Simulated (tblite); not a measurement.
# Geometry relaxation, with input and output: C₅H₇F₃GeO (part 1 of 2)

The run: geometry relaxation of C₅H₇F₃GeO, SMILES FC(F)(F)OC1=C[CH2][GeH2][CH2]1. Method and program: GFN2-xTB geometry optimisation, gas phase (tblite 0.8.0).

It belongs to a series of runs on one base structure; here: H on C replaced by OCF3.

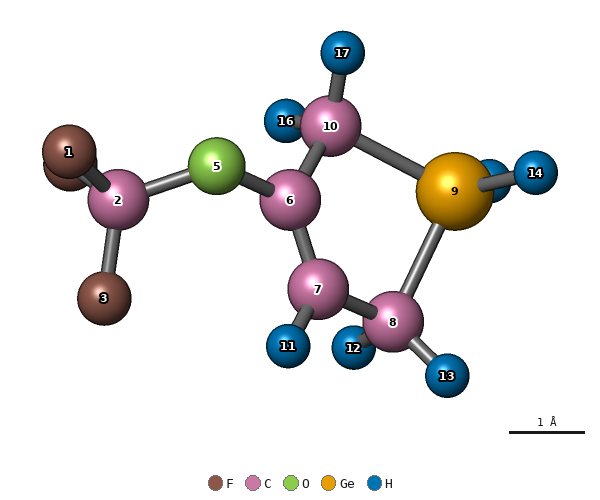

Fig. 1: The starting structure (ball-and-stick view, seen at a tilt; atoms are numbered from 1 in the order of the input). Sticks mark near contacts. Bond lengths as drawn: C–C 1.26 to 1.47 Å, C–F 1.35 to 1.42 Å, C–Ge 1.94 to 1.98 Å, C–H 1.10 to 1.12 Å, C–O 1.41 to 1.46 Å and Ge–H 1.53 Å.

Results in brief

```tsv
quantity	value
outcome	converged
total energy	−937.6445 eV
hardware	1 CPU thread, shared host
wall time	1.3 s
peak memory	0.18 GiB
```

Input file
```
{"job": {"kind": "relax", "xc": "GFN2-xTB", "basis": "xTB"}, "charge": 0, "multiplicity": 1}
F      3.748500     0.059500     1.387400
C      2.736100     0.193400     0.407600
F      2.803900     1.376200    -0.233700
F      3.044700    -0.791600    -0.535000
O      1.536600    -0.096700     1.080400
C      0.261800    -0.064700     0.379400
C     -0.210400     1.021400    -0.062600
C     -1.504500     1.037300    -0.757500
Ge    -2.247800    -0.633500     0.003900
C     -0.452000    -1.341700     0.216300
H      0.323500     2.003000     0.062100
H     -1.310900     0.896100    -1.847700
H     -2.146800     1.903000    -0.538800
H     -2.938300    -0.312000     1.336400
H     -3.116400    -1.383400    -1.001300
H     -0.157200    -1.858600    -0.710800
H     -0.378000    -1.995700     1.102900
```

The first line tells a small driver script what to run in tblite; the rest is the geometry in Å.

Run as:
```bash
OMP_NUM_THREADS=1 python <driver script> task.json out
```

Log
```
step      E/eV     max force
  0    -936.71822    5.365
  1    -937.11774    3.953
  2    -937.35177    1.011
  3    -937.39993    0.560
  4    -937.42862    0.659
  5    -937.45984    0.351
  6    -937.47350    0.323
  7    -937.49024    0.259
  8    -937.50154    0.253
  9    -937.51071    0.181
 10    -937.51609    0.179
 11    -937.51995    0.161
 12    -937.52274    0.110
 13    -937.52466    0.098
 14    -937.52585    0.108
 15    -937.52678    0.113
 16    -937.52772    0.098
 17    -937.52874    0.088
 18    -937.52984    0.087
 19    -937.53104    0.090
 20    -937.53236    0.096
 21    -937.53381    0.098
 22    -937.53532    0.112
 23    -937.53687    0.121
 24    -937.53845    0.107
 25    -937.54003    0.098
 26    -937.54153    0.096
 27    -937.54288    0.092
 28    -937.54410    0.105
 29    -937.54541    0.101
 30    -937.54719    0.109
 31    -937.54980    0.143
 32    -937.55326    0.156
 33    -937.55697    0.160
 34    -937.56029    0.126
 35    -937.56308    0.131
 36    -937.56566    0.106
 37    -937.56829    0.124
 38    -937.57045    0.134
 39    -937.57220    0.171
 40    -937.57392    0.100
 41    -937.57607    0.079
 42    -937.57758    0.092
 43    -937.57955    0.122
 44    -937.58092    0.108
 45    -937.58216    0.078
 46    -937.58325    0.122
 47    -937.58412    0.070
 48    -937.58497    0.057
 49    -937.58576    0.060
 50    -937.58627    0.062
 51    -937.58689    0.046
 52    -937.58726    0.036
 53    -937.58753    0.034
 54    -937.58772    0.031
 55    -937.58790    0.035
 56    -937.58808    0.036
 57    -937.58831    0.035
 58    -937.58863    0.042
 59    -937.58911    0.053
 60    -937.58976    0.054
 61    -937.59041    0.057
 62    -937.59088    0.056
 63    -937.59121    0.047
 64    -937.59156    0.045
 65    -937.59200    0.041
 66    -937.59238    0.055
 67    -937.59256    0.034
 68    -937.59278    0.031
 69    -937.59294    0.030
 70    -937.59316    0.028
 71    -937.59335    0.024
 72    -937.59350    0.021
 73    -937.59360    0.023
 74    -937.59372    0.025
 75    -937.59392    0.031
 76    -937.59418    0.031
 77    -937.59440    0.028
 78    -937.59454    0.021
 79    -937.59464    0.020
 80    -937.59473    0.019
 81    -937.59482    0.024
 82    -937.59490    0.026
 83    -937.59500    0.025
 84    -937.59513    0.035
 85    -937.59528    0.041
 86    -937.59542    0.036
 87    -937.59552    0.023
 88    -937.59561    0.027
 89    -937.59574    0.029
 90    -937.59592    0.040
 91    -937.59618    0.046
 92    -937.59647    0.047
 93    -937.59676    0.050
 94    -937.59697    0.040
 95    -937.59669    0.099
 96    -937.59726    0.036
 97    -937.59739    0.032
 98    -937.59788    0.036
 99    -937.59802    0.032
100    -937.59824    0.028
101    -937.59835    0.024
102    -937.59842    0.018
103    -937.59847    0.025
104    -937.59853    0.019
105    -937.59861    0.031
106    -937.59870    0.026
107    -937.59884    0.027
108    -937.59898    0.028
109    -937.59913    0.035
110    -937.59935    0.043
111    -937.59973    0.056
112    -937.60010    0.128
113    -937.60089    0.107
114    -937.60194    0.107
115    -937.60233    0.290
116    -937.60026    0.281
117    -937.60559    0.095
118    -937.60735    0.101
119    -937.60829    0.227
120    -937.61064    0.139
121    -937.61405    0.074
122    -937.61364    0.353
123    -937.61713    0.142
124    -937.61850    0.075
125    -937.62032    0.235
126    -937.62202    0.081
127    -937.62301    0.083
128    -937.62463    0.171
129    -937.62599    0.114
130    -937.62833    0.089
131    -937.62998    0.102
132    -937.63062    0.210
133    -937.63270    0.224
134    -937.63417    0.104
135    -937.63537    0.073
136    -937.63645    0.075
137    -937.63795    0.078
138    -937.63949    0.079
139    -937.64067    0.074
140    -937.64153    0.085
141    -937.64242    0.051
142    -937.64296    0.042
143    -937.64320    0.039
144    -937.64334    0.037
145    -937.64344    0.034
146    -937.64353    0.034
147    -937.64362    0.031
148    -937.64370    0.024
149    -937.64378    0.026
150    -937.64387    0.034
151    -937.64397    0.029
152    -937.64409    0.037
153    -937.64421    0.033
154    -937.64430    0.028
155    -937.64438    0.017
156    -937.64442    0.012
157    -937.64445    0.014
158    -937.64447    0.013
159    -937.64450    0.011
160    -937.64451    0.010
161    -937.64452    0.009
```

Trajectory as extended XYZ (Å, eV, eV/Å), 13 of the 162 frames kept, from step=0 to step=161
```
17
Properties=species:S:1:pos:R:3:forces:R:3 step=0 energy=-936.71822
F     3.7485    0.0595    1.3874   -1.7480   0.7140  -1.9490
C     2.7361    0.1934    0.4076   -0.9400  -1.8580   1.5400
F     2.8039    1.3762   -0.2337    0.0630  -1.2290   0.8980
F     3.0447   -0.7916   -0.5350   -0.4430   1.4290   1.0540
O     1.5366   -0.0967    1.0804    2.0750   0.6190  -1.6790
C     0.2618   -0.0647    0.3794    3.0630  -2.8930   1.6150
C    -0.2104    1.0214   -0.0626   -0.2930   5.2800  -0.9070
C    -1.5045    1.0373   -0.7575   -0.8640  -0.4420  -0.5720
Ge   -2.2478   -0.6335    0.0039   -1.1980   0.1510  -0.3120
C    -0.4520   -1.3417    0.2163   -0.1380  -0.9870   0.3890
H     0.3235    2.0030    0.0621   -0.4220  -1.0060  -0.1600
H    -1.3109    0.8961   -1.8477   -0.3860   0.4560   0.6250
H    -2.1468    1.9030   -0.5388    0.5950  -0.0480  -0.4210
H    -2.9383   -0.3120    1.3364    0.0700  -0.2740  -0.4100
H    -3.1164   -1.3834   -1.0013   -0.0320   0.0000   0.3580
H    -0.1572   -1.8586   -0.7108    0.1660  -0.0580   0.4930
H    -0.3780   -1.9957    1.1029    0.4320   0.1440  -0.5630
17
Properties=species:S:1:pos:R:3:forces:R:3 step=13 energy=-937.52466
F     3.6902    0.0874    1.3083    0.0080   0.0070   0.0190
C     2.6767    0.1171    0.4472    0.0040  -0.0210   0.0180
F     2.7220    1.3167   -0.1597   -0.0170   0.0480   0.0020
F     2.9809   -0.7684   -0.5248   -0.0750  -0.0370  -0.0520
O     1.5599   -0.1478    1.0790    0.0080   0.0360  -0.0020
C     0.3308   -0.0536    0.3690   -0.0110  -0.0340  -0.0210
C    -0.1679    1.0905   -0.0785    0.0120   0.0260  -0.0160
C    -1.5039    1.0568   -0.7553    0.0330  -0.0150   0.0010
Ge   -2.2708   -0.6254   -0.0273    0.0630  -0.0330   0.0080
C    -0.4278   -1.3357    0.2344   -0.0620  -0.0030   0.0050
H     0.3497    2.0324    0.0202    0.0230  -0.0290  -0.0270
H    -1.3669    0.9617   -1.8363   -0.0100   0.0490   0.0320
H    -2.0636    1.9753   -0.5782    0.0400  -0.0650   0.0150
H    -2.9947   -0.4084    1.2721   -0.0120  -0.0270   0.0110
H    -3.1711   -1.4253   -0.9316    0.0370  -0.0100  -0.0250
H    -0.0976   -1.8885   -0.6512    0.0060   0.0510   0.0780
H    -0.2531   -1.9728    1.1017   -0.0470   0.0560  -0.0440
17
Properties=species:S:1:pos:R:3:forces:R:3 step=27 energy=-937.54288
F     3.7102    0.0300    1.2425   -0.0330  -0.0310  -0.0260
C     2.6535    0.1173    0.4401   -0.0300   0.0200  -0.0170
F     2.7133    1.3312   -0.1403    0.0790   0.0400  -0.0260
F     2.8542   -0.7550   -0.5701    0.0040  -0.0060  -0.0020
O     1.5564   -0.1071    1.1189    0.0070  -0.0840   0.0080
C     0.3261   -0.0428    0.4055    0.0330   0.0070  -0.0090
C    -0.1460    1.0877   -0.0985   -0.0190   0.0190  -0.0220
C    -1.4936    1.0686   -0.7471   -0.0420  -0.0440   0.0000
Ge   -2.2541   -0.6351   -0.0568   -0.0380   0.0050   0.0090
C    -0.4335   -1.3255    0.2848    0.0660   0.0160   0.0100
H     0.4059    2.0145   -0.0661   -0.0330   0.0050   0.0520
H    -1.3905    1.0317   -1.8341    0.0100   0.0200   0.0130
H    -2.0498    1.9745   -0.5076    0.0080  -0.0270  -0.0030
H    -3.0145   -0.4775    1.2291   -0.0600   0.0210  -0.0230
H    -3.0826   -1.4590   -1.0034    0.0020   0.0110  -0.0210
H    -0.0621   -1.8915   -0.5724    0.0370  -0.0150   0.0040
H    -0.3001   -1.9499    1.1647    0.0080   0.0420   0.0540
17
Properties=species:S:1:pos:R:3:forces:R:3 step=40 energy=-937.57392
F     3.7412   -0.1735    1.0852   -0.0340   0.0250  -0.0790
C     2.6502    0.1028    0.3748    0.0120  -0.0030  -0.0150
F     2.8154    1.3506   -0.1129    0.0130  -0.0450   0.0290
F     2.6727   -0.6951   -0.7146    0.0270   0.0300   0.0630
O     1.5853   -0.0542    1.1211    0.0150  -0.0160  -0.0540
C     0.3314   -0.0037    0.4473   -0.0250  -0.0230   0.0080
C    -0.1467    1.1049   -0.0959    0.0210  -0.0420   0.0550
C    -1.5078    1.0695   -0.7168    0.0440   0.0560   0.0120
Ge   -2.2280   -0.6780   -0.1250    0.0720  -0.0660   0.0210
C    -0.4169   -1.2988    0.4132   -0.0390  -0.0150  -0.0040
H     0.4077    2.0323   -0.0917   -0.0280  -0.0200  -0.0060
H    -1.4285    1.1380   -1.8034    0.0080   0.0270   0.0190
H    -2.0885    1.9266   -0.3788   -0.0170   0.0480  -0.0560
H    -3.1788   -0.5466    1.0311    0.0060  -0.0420   0.0070
H    -2.9062   -1.4911   -1.1904    0.0240  -0.0360   0.0010
H     0.0369   -1.9628   -0.3282   -0.0570   0.0440   0.0070
H    -0.3463   -1.8089    1.3740   -0.0430   0.0780  -0.0090
17
Properties=species:S:1:pos:R:3:forces:R:3 step=54 energy=-937.58772
F     3.7505   -0.3206    0.9231    0.0220   0.0200  -0.0080
C     2.6462    0.0860    0.3033   -0.0130   0.0050   0.0200
F     2.8795    1.3531   -0.0948   -0.0060   0.0120  -0.0210
F     2.5522   -0.6251   -0.8370    0.0110   0.0010  -0.0110
O     1.6142   -0.0494    1.0992   -0.0090  -0.0180   0.0180
C     0.3308    0.0190    0.4862   -0.0110  -0.0100   0.0010
C    -0.1450    1.1208   -0.0692    0.0070  -0.0030  -0.0100
C    -1.5110    1.0955   -0.6805    0.0030  -0.0100   0.0090
Ge   -2.2005   -0.7038   -0.1881    0.0220   0.0080   0.0000
C    -0.4409   -1.2595    0.5289   -0.0140  -0.0120  -0.0010
H     0.4225    2.0390   -0.1077    0.0100  -0.0090   0.0010
H    -1.4301    1.2344   -1.7604   -0.0140  -0.0070   0.0170
H    -2.1103    1.9226   -0.2992    0.0040  -0.0060  -0.0060
H    -3.2769   -0.6854    0.8599   -0.0080   0.0080  -0.0110
H    -2.6858   -1.5573   -1.3253    0.0020   0.0260  -0.0050
H     0.0557   -2.0053   -0.0940   -0.0030  -0.0160  -0.0010
H    -0.4580   -1.6519    1.5448   -0.0020   0.0120   0.0070
17
Properties=species:S:1:pos:R:3:forces:R:3 step=67 energy=-937.59256
F     3.7776   -0.3002    0.8268   -0.0200  -0.0040   0.0270
C     2.6410    0.0924    0.2586    0.0120  -0.0010  -0.0120
F     2.8327    1.3764   -0.1091   -0.0180  -0.0180  -0.0100
F     2.5290   -0.5891   -0.8995    0.0100   0.0300   0.0040
O     1.6363   -0.0972    1.0790    0.0050   0.0020  -0.0180
C     0.3355   -0.0027    0.5033    0.0180   0.0000   0.0120
C    -0.1239    1.1021   -0.0598    0.0100  -0.0180   0.0060
C    -1.4993    1.1007   -0.6488    0.0160   0.0060   0.0080
Ge   -2.1896   -0.7112   -0.2174   -0.0010  -0.0010   0.0060
C    -0.4718   -1.2558    0.6045    0.0200  -0.0100   0.0040
H     0.4654    2.0053   -0.1202   -0.0120  -0.0040  -0.0210
H    -1.4319    1.2689   -1.7249   -0.0160   0.0270  -0.0030
H    -2.0869    1.9203   -0.2355   -0.0070  -0.0090   0.0020
H    -3.3479   -0.7494    0.7406    0.0170   0.0140  -0.0230
H    -2.5633   -1.5248   -1.4242   -0.0060  -0.0070   0.0250
H     0.0293   -2.0621    0.0669   -0.0040  -0.0010   0.0050
H    -0.5393   -1.5615    1.6486   -0.0230  -0.0060  -0.0120
```

Hardware used: one thread of Arm Neoverse V1. The machine was shared with other jobs.
